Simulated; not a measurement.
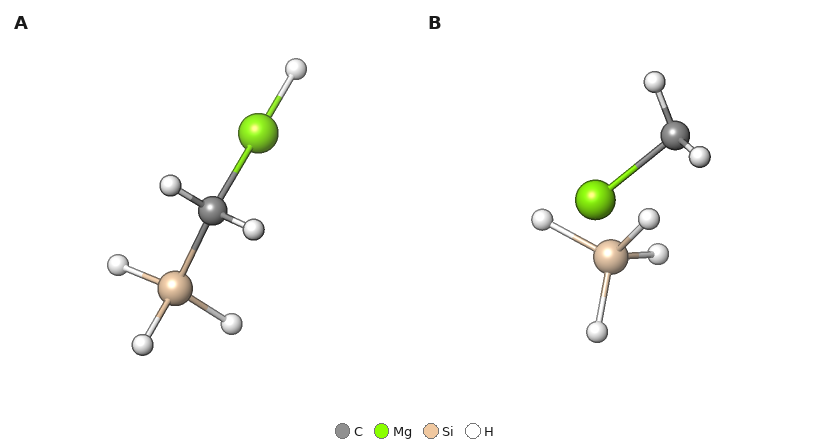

2 stationary structures of one formula. Geometries: PBE-D4/def2-SVP. Electronic energies: PBE-D4/def2-SVP, without zero-point energy. No frequency run is at hand to confirm each as a minimum. Each is one conformer, not always the lowest.

Which is lowest in energy, and by how much?

Answer. A is lowest; B lies 300.9 kJ/mol above it.

Cost: of two timed runs behind this (inputs of 9 atoms), the shorter took 37 s of wall time and the longer 41 s, on 2 threads of Arm Neoverse V1. The hosts were shared, so the times are rough. The program was a development build.
